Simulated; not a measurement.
# Tb₂Tl: what the fields show

```
CELL_PARAMETERS angstrom
7.70991 0.00000 0.00000
0.00000 7.70991 0.00000
0.00000 0.00000 5.91267
ATOMIC_POSITIONS crystal
Tl 0.00000 0.00000 0.25000
Tl 0.50000 0.50000 0.75000
Tl 0.00000 0.00000 0.75000
Tl 0.50000 0.50000 0.25000
Tb 0.15800 0.65800 0.00000
Tb 0.65800 0.15800 0.50000
Tb 0.34200 0.15800 0.00000
Tb 0.84200 0.65800 0.50000
Tb 0.84200 0.34200 0.00000
Tb 0.34200 0.84200 0.50000
Tb 0.15800 0.34200 0.50000
Tb 0.65800 0.84200 0.00000
```

Space group I4/mcm; built by placing these elements on a known structure type; computed pressure about 2 GPa in this cell; the SCF solution may not be the lowest one; Hubbard U of 5.45 eV on Tb f only; spin-polarised.

These are results of DFT, PAW plane waves, PBE+U, not measurements.

In a PAW calculation such maps are meaningful between the atoms, not at the nuclei.

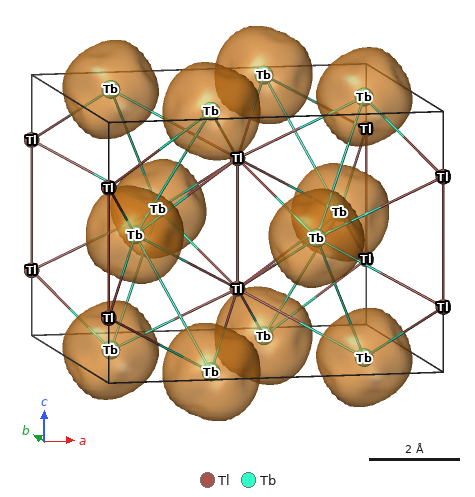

Figure 1. Isosurfaces of the magnetisation density (up minus down) at +0.08 (orange) and −0.08 e/Å³ (purple), seen slightly off an axis. Sticks mark near contacts.

> Which atoms carry the moments, and with what signs?

The spin density sits on Tb: +6.5 μB (×8) in one cell of 12 atoms, with smaller moments on Tl (up to +0.05 μB): parallel moments (a ferromagnetic arrangement) in this solution. The cell of the calculation (6 atoms) carries 28.9 μB of net spin moment. Only one sign reaches the isovalue.

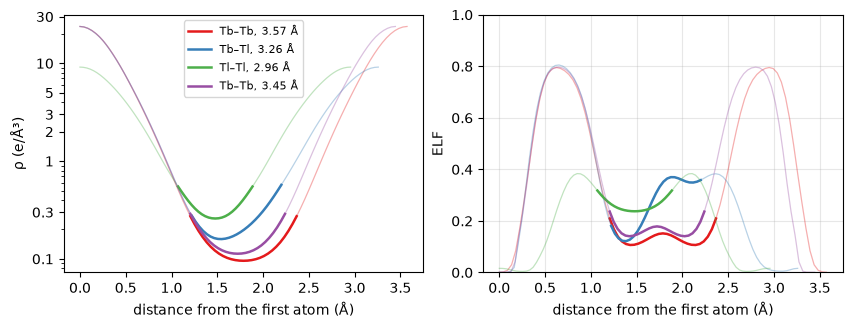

Figure 2. Valence pseudo-density and electron localisation function along straight lines between neighbouring atoms. Thin, pale parts lie inside the atomic spheres.

> What can be read from the curves?

Tb–Tb (3.57 Å): ρ is about 0.1 e/Å³ halfway; the ELF is about 0.15 at the midpoint; no shared electron pair shows on this line.
Tb–Tl (3.26 Å): the density is about 0.16 e/Å³ at the midpoint; the ELF is about 0.25 at the midpoint and 0.10 at its lowest between the atoms; no shared electron pair shows on this line.
Tl–Tl (2.96 Å): ρ is about 0.26 e/Å³ halfway; the ELF is about 0.25 at the midpoint (no localised pair shows between them).
Tb–Tb (3.45 Å): ρ at the midpoint is about 0.11 e/Å³; the ELF is about 0.20 at the midpoint (no shared electron pair shows on this line).

> What Bader charges does the calculation give?

Electrons move from Tb towards Tl. Bader charges: Tl −1.43 and Tb +0.71 e.

Time and hardware: the run behind this (6 atoms in its input) needed 21 min on one thread (processor not recorded). The command was `dft run input.yaml --threads 1 --pin off --max-ram 2560MiB --backend cpu --events-out ev --progress --plain --runs-dir out`. The program was a development build.
